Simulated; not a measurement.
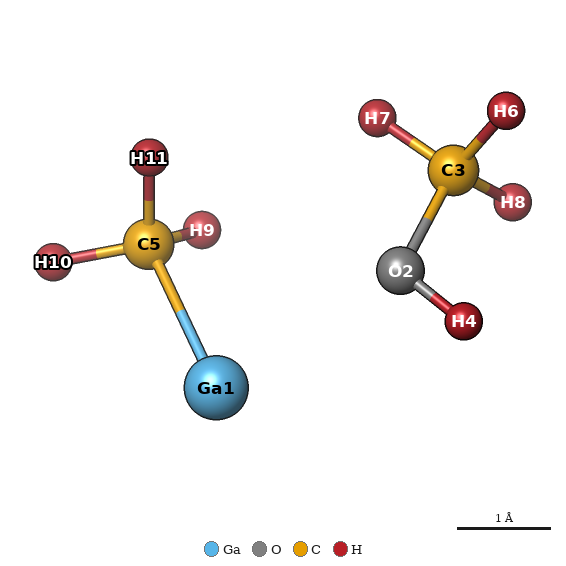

Orthographic view. Distant atoms are faded towards the background colour. The computed structure is the end point of a PBE0-D4/def2-TZVP optimisation.

List the bonded neighbours of every atom.

Ga1: C5
O2: C3, H4
C3: O2, H6, H7, H8
H4: O2
C5: Ga1, H9, H10, H11
H6: C3
H7: C3
H8: C3
H9: C5
H10: C5
H11: C5

Timing: the PBE0-D4/def2-TZVP run behind this (11 atoms in its input) needed 37 s of wall time on 4 threads of Intel Xeon 6975P-C. The host was shared, and the program was a development build.
